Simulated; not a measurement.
## Si₂H₃F₂: geometry relaxation

System: Si₂H₃F₂, multiplicity 2.
Method: r2SCAN/def2-SVP, UKS.

Figures and captions count atoms from 1; the log counts them from 0 in places.

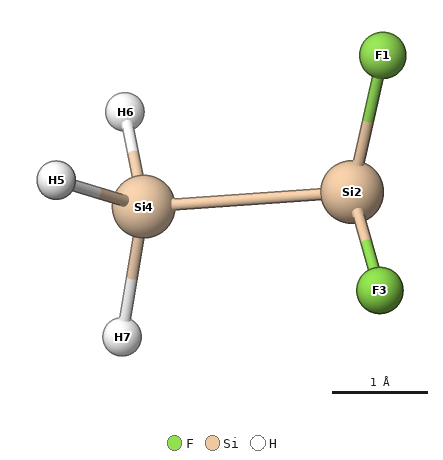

Fig. 1: The starting structure (ball-and-stick view, seen at a tilt; atoms are numbered from 1 in the order of the input).

## Key numbers

| quantity | value |
| --- | --- |
| outcome | converged |
| total energy | −780.054702 hartree |
| basis functions | 79 |
| largest force | 0.011 eV/Å |
| ⟨S²⟩ | 0.754 |
| SCF solution under orbital rotations | stable |
| dipole moment | 1.69 D |
| hardware | 1 thread of Arm Neoverse V2, 24 GiB of memory available, shared host |
| wall time | 49 s |
| peak memory | 0.21 GiB |

## The input
```yaml
crystal:
  periodic: [false, false, false]
  atoms:
    - {symbol: F, position_ang: [1.310500, -1.060500, 1.504800]}
    - {symbol: Si, position_ang: [0.534400, -0.990500, 0.128500]}
    - {symbol: F, position_ang: [-0.479300, -2.204500, 0.107900]}
    - {symbol: Si, position_ang: [-0.550700, 1.050400, -0.152600]}
    - {symbol: H, position_ang: [-1.525600, 1.227900, 0.951900]}
    - {symbol: H, position_ang: [0.460600, 2.135800, -0.122800]}
    - {symbol: H, position_ang: [-1.253300, 1.040400, -1.459500]}
basis:
  gaussian: {orbitals: def2-SVP}
magnetization: {spin_polarized: true, initial_magnetization: 1}
hamiltonian: {xc: r2scan}
relax: {}
```

Launch command:
```bash
dft run in.yaml --threads 1 --pin off --max-ram 3480MiB --events-out events.jsonl --progress --plain --runs-dir runs
```

## Log
```
The last accepted step is kept in runs//last_step.txt (removed where the run ends without a failure and the disk answers)
Functional definition: r2SCAN
  name "r2SCAN"
  parameter k0 = 0.174
  parameter k1 = 0.065
  parameter a1 = 4.9479
  exchange = r2scan_x(k0 = k0, k1 = k1, a1 = a1)
  correlation = r2scan_c
862 factors; their error is unknown
mean field evaluation 1: about -21223.6452 eV, gradient 2.9e1 eV
mean field evaluation 2: about -21217.9108 eV, gradient 5.2e1 eV
mean field evaluation 4: about -21226.3204 eV, gradient 1.1e0 eV
mean field evaluation 8: about -21226.2523 eV, gradient 7.5e-2 eV
mean field evaluation 16: about -21226.2523 eV, gradient 2.4e-5 eV
mean field -21226.25227973 eV, -780.0503836096 hartree, gradient 2.5e-5 eV, S^2 0.753724; 0 other end points of the search recorded, 0 dependent functions left out
the calculation of the forces begins
reference -21226.25229053 eV, -780.0503840065 hartree; 25, 24 occupied and 54, 55 virtual orbitals, 862 factors
relax step   1: F+E_penalty+E_count = -21226.25227973 eV  Δ(F+E_penalty+E_count) = +0.000e0 eV  max|allowed force component| = 1.844e0 eV/Å  Δτ_max = 0.0000 Å  (30 SCF iters, accepted)
these checks for a lower state are left out or cut short: starts, cluster_reference, orbital_swaps, neighbouring_geometries, increment
862 factors; their error is unknown
mean field -21226.25447266 eV, -780.0504641982 hartree, gradient 1.5e-5 eV, S^2 0.755961; 0 other end points of the search recorded, 0 dependent functions left out
the calculation of the forces begins
reference -21226.25448328 eV, -780.0504645885 hartree; 25, 24 occupied and 54, 55 virtual orbitals, 862 factors
relax step   2: F+E_penalty+E_count = -21226.25447266 eV  Δ(F+E_penalty+E_count) = -2.193e-3 eV  max|allowed force component| = 6.074e-1 eV/Å  Δτ_max = 0.1938 Å  (39 SCF iters, accepted)
these checks for a lower state are left out or cut short: starts, cluster_reference, orbital_swaps, neighbouring_geometries, increment
862 factors; their error is unknown
mean field evaluation 32: about -21226.3003 eV, gradient 1.5e-5 eV
mean field -21226.30029038 eV, -780.0521479684 hartree, gradient 1.5e-5 eV, S^2 0.754092; 0 other end points of the search recorded, 0 dependent functions left out
the calculation of the forces begins
reference -21226.30030097 eV, -780.0521483576 hartree; 25, 24 occupied and 54, 55 virtual orbitals, 862 factors
relax step   3: F+E_penalty+E_count = -21226.30029038 eV  Δ(F+E_penalty+E_count) = -4.582e-2 eV  max|allowed force component| = 1.299e0 eV/Å  Δτ_max = 0.1948 Å  (38 SCF iters, accepted)
these checks for a lower state are left out or cut short: starts, cluster_reference, orbital_swaps, neighbouring_geometries, increment
862 factors; their error is unknown
mean field -21226.36592754 eV, -780.0545600894 hartree, gradient 2.7e-5 eV, S^2 0.754551; 0 other end points of the search recorded, 0 dependent functions left out
the calculation of the forces begins
reference -21226.36593818 eV, -780.0545604806 hartree; 25, 24 occupied and 54, 55 virtual orbitals, 862 factors
relax step   4: F+E_penalty+E_count = -21226.36592754 eV  Δ(F+E_penalty+E_count) = -6.564e-2 eV  max|allowed force component| = 1.188e-1 eV/Å  Δτ_max = 0.0897 Å  (32 SCF iters, accepted)
these checks for a lower state are left out or cut short: starts, cluster_reference, orbital_swaps, neighbouring_geometries, increment
862 factors; their error is unknown
mean field -21226.36846513 eV, -780.0546533441 hartree, gradient 1.7e-5 eV, S^2 0.754421; 0 other end points of the search recorded, 0 dependent functions left out
the calculation of the forces begins
reference -21226.36847577 eV, -780.0546537353 hartree; 25, 24 occupied and 54, 55 virtual orbitals, 862 factors
relax step   5: F+E_penalty+E_count = -21226.36846513 eV  Δ(F+E_penalty+E_count) = -2.538e-3 eV  max|allowed force component| = 6.031e-2 eV/Å  Δτ_max = 0.0109 Å  (33 SCF iters, accepted)
these checks for a lower state are left out or cut short: starts, cluster_reference, orbital_swaps, neighbouring_geometries, increment
862 factors; their error is unknown
mean field -21226.36967246 eV, -780.0546977129 hartree, gradient 1.6e-5 eV, S^2 0.754320; 0 other end points of the search recorded, 0 dependent functions left out
the calculation of the forces begins
reference -21226.36968312 eV, -780.0546981046 hartree; 25, 24 occupied and 54, 55 virtual orbitals, 862 factors
relax step   6: F+E_penalty+E_count = -21226.36967246 eV  Δ(F+E_penalty+E_count) = -1.207e-3 eV  max|allowed force component| = 1.728e-2 eV/Å  Δτ_max = 0.0124 Å  (33 SCF iters, accepted)
these checks for a lower state are left out or cut short: starts, cluster_reference, orbital_swaps, neighbouring_geometries, increment
862 factors; their error is unknown
mean field -21226.36978241 eV, -780.0547017535 hartree, gradient 1.7e-5 eV, S^2 0.754313; 0 other end points of the search recorded, 0 dependent functions left out
the calculation of the forces begins
reference -21226.36979307 eV, -780.0547021452 hartree; 25, 24 occupied and 54, 55 virtual orbitals, 862 factors
relax step   7: F+E_penalty+E_count = -21226.36978241 eV  Δ(F+E_penalty+E_count) = -1.100e-4 eV  max|allowed force component| = 9.197e-3 eV/Å  Δτ_max = 0.0051 Å  (27 SCF iters, accepted)
862 factors; their error is unknown
mean field evaluation 64: about -21215.9370 eV, gradient 5.7e1 eV
```

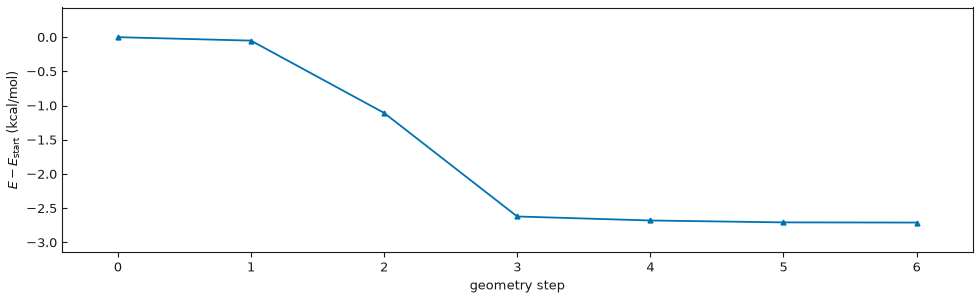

Fig. 2: Progress of the relaxation, step by step (the first geometry is step 0 here and step 1 in the log).

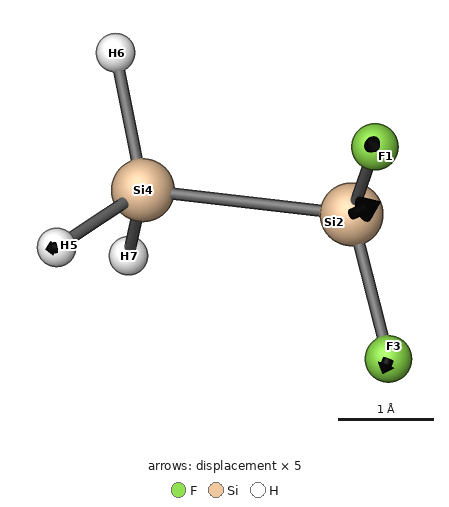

Fig. 3: The starting structure with the displacements as black arrows, magnified 5 times (ball-and-stick view, seen at a tilt). The two geometries are laid on each other by the best rigid fit. The largest move after the best rigid fit is that of Si2, 0.080 Å. Largest moves by element: Si 0.080 Å, F 0.035 Å, H 0.025 Å. Distances before and after: F1–Si2 1.582 → 1.629 Å, Si2–Si4 2.328 → 2.372 Å, Si4–H5 1.484 → 1.495 Å. Among the angles that change: F1–Si2–Si4 111.9° → 108.3°, Si2–Si4–H5 108.7° → 111.3°. The energy falls by 2.71 kcal/mol in 6 geometry steps. The largest force component goes from 1.8 to 0.0092 eV/Å. (Atoms are counted from 1 in the order of the input.)

```
mean field -21226.36978241 eV, -780.0547017535 hartree, gradient 1.8e-5 eV, S^2 0.754313; 1 other end points of the search recorded, 0 dependent functions left out
the calculation of the forces begins
reference -21226.36979307 eV, -780.0547021452 hartree; 25, 24 occupied and 54, 55 virtual orbitals, 862 factors
Total energy: -21226.36979307 eV, -780.0547021452 hartree
Atom 0 at     1.313641    -1.046508     1.536268 Å, force     0.001382     0.001786     0.003486 eV/Å
Atom 1 at     0.590782    -1.015835     0.076844 Å, force     0.003680    -0.006019     0.000095 eV/Å
Atom 2 at    -0.512602    -2.213643     0.111364 Å, force    -0.003773    -0.001517    -0.000558 eV/Å
Atom 3 at    -0.555978     1.048591    -0.144417 Å, force     0.004219     0.004662    -0.009197 eV/Å
Atom 4 at    -1.542899     1.243695     0.960908 Å, force    -0.001450    -0.002423     0.003830 eV/Å
Atom 5 at     0.461033     2.140464    -0.121139 Å, force    -0.001815     0.001900     0.001340 eV/Å
Atom 6 at    -1.257376     1.042236    -1.461628 Å, force    -0.002243     0.001611     0.001004 eV/Å
Dipole moment:     0.004323     0.270192    -0.226850 e Å
```

## Trajectory as extended XYZ (Å, eV, eV/Å), 7 frames, from step=1 to step=7
```
7
Properties=species:S:1:pos:R:3:forces:R:3 step=1 energy=-21226.25228
F     1.3105   -1.0605    1.5048    0.7032  -0.0025   1.5888
Si    0.5344   -0.9905    0.1285    0.8391   0.9302  -1.8438
F    -0.4793   -2.2045    0.1079   -1.2183  -1.2289   0.0867
Si   -0.5507    1.0504   -0.1526   -0.1749   0.0619   0.1730
H    -1.5256    1.2279    0.9519   -0.2097   0.1680   0.1313
H     0.4606    2.1358   -0.1228    0.1153   0.0900  -0.0018
H    -1.2533    1.0404   -1.4595   -0.0546  -0.0186  -0.1343
7
Properties=species:S:1:pos:R:3:forces:R:3 step=2 energy=-21226.25447
F     1.2469   -0.9559    1.5199    0.3886  -0.2030   0.1492
Si    0.6696   -1.0473    0.0018   -0.6074   0.4206   0.4298
F    -0.5579   -2.1094    0.1114    0.0186  -0.4390  -0.1412
Si   -0.5416    0.9938   -0.1180    0.1305   0.2938  -0.4078
H    -1.5432    1.2372    0.9668    0.1125  -0.2476   0.0585
H     0.4689    2.0884   -0.0930    0.0085   0.1068  -0.0209
H    -1.2462    0.9923   -1.4307   -0.0513   0.0683  -0.0676
7
Properties=species:S:1:pos:R:3:forces:R:3 step=3 energy=-21226.30029
F     1.3533   -1.1162    1.5508   -0.5735   0.2964  -0.9621
Si    0.5609   -0.9855    0.0904    0.1378  -1.2986   0.8883
F    -0.4793   -2.2873    0.1206    0.5509   1.0144  -0.0840
Si   -0.5702    1.0764   -0.1489   -0.1298   0.0019   0.1650
H    -1.5615    1.2911    0.9460   -0.0423   0.0430   0.0189
H     0.4545    2.1585   -0.1313    0.0493  -0.0152   0.0032
H    -1.2611    1.0620   -1.4695    0.0076  -0.0419  -0.0293
7
Properties=species:S:1:pos:R:3:forces:R:3 step=4 energy=-21226.36593
F     1.3017   -1.0454    1.5319    0.1174   0.0071   0.0637
Si    0.6038   -1.0190    0.0629   -0.1188   0.0931   0.0759
F    -0.5099   -2.2032    0.1180   -0.0527  -0.1016  -0.0691
Si   -0.5580    1.0449   -0.1388    0.0563   0.0113  -0.0814
H    -1.5486    1.2523    0.9614    0.0203  -0.0418   0.0082
H     0.4628    2.1337   -0.1187   -0.0118   0.0155   0.0009
H    -1.2551    1.0357   -1.4585   -0.0107   0.0163   0.0018
7
Properties=species:S:1:pos:R:3:forces:R:3 step=5 energy=-21226.36846
F     1.3075   -1.0363    1.5335    0.0485  -0.0216   0.0316
Si    0.5967   -1.0155    0.0691   -0.0508   0.0368   0.0349
F    -0.5170   -2.2023    0.1098   -0.0103  -0.0591  -0.0143
Si   -0.5564    1.0442   -0.1403    0.0288   0.0285  -0.0603
H    -1.5446    1.2437    0.9632    0.0100  -0.0199   0.0035
H     0.4652    2.1323   -0.1177   -0.0186   0.0141  -0.0020
H    -1.2549    1.0329   -1.4594   -0.0076   0.0212   0.0066
7
Properties=species:S:1:pos:R:3:forces:R:3 step=6 energy=-21226.36967
F     1.3149   -1.0462    1.5349    0.0038  -0.0012   0.0100
Si    0.5899   -1.0143    0.0768    0.0090  -0.0112  -0.0025
F    -0.5117   -2.2135    0.1096   -0.0069  -0.0081   0.0017
Si   -0.5572    1.0482   -0.1425    0.0050   0.0133  -0.0173
H    -1.5454    1.2481    0.9606   -0.0025  -0.0047   0.0071
H     0.4624    2.1376   -0.1203   -0.0041   0.0060   0.0006
H    -1.2562    1.0391   -1.4609   -0.0043   0.0059   0.0004
7
Properties=species:S:1:pos:R:3:forces:R:3 step=7 energy=-21226.36978
F     1.3136   -1.0465    1.5363    0.0014   0.0018   0.0035
Si    0.5908   -1.0158    0.0768    0.0037  -0.0060   0.0001
F    -0.5126   -2.2136    0.1114   -0.0038  -0.0015  -0.0006
Si   -0.5560    1.0486   -0.1444    0.0042   0.0047  -0.0092
H    -1.5429    1.2437    0.9609   -0.0014  -0.0024   0.0038
H     0.4610    2.1405   -0.1211   -0.0018   0.0019   0.0013
H    -1.2574    1.0422   -1.4616   -0.0022   0.0016   0.0010
```

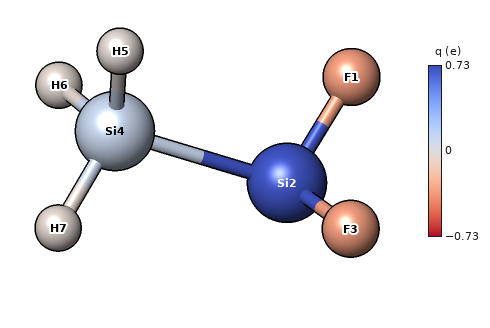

Fig. 4: Mulliken charges, as the colour of each atom (ball-and-stick view, seen at a tilt; atoms are numbered from 1 in the order of the input). By element: F −0.34, Si +0.10 to +0.70 and H −0.04 to −0.03 e.
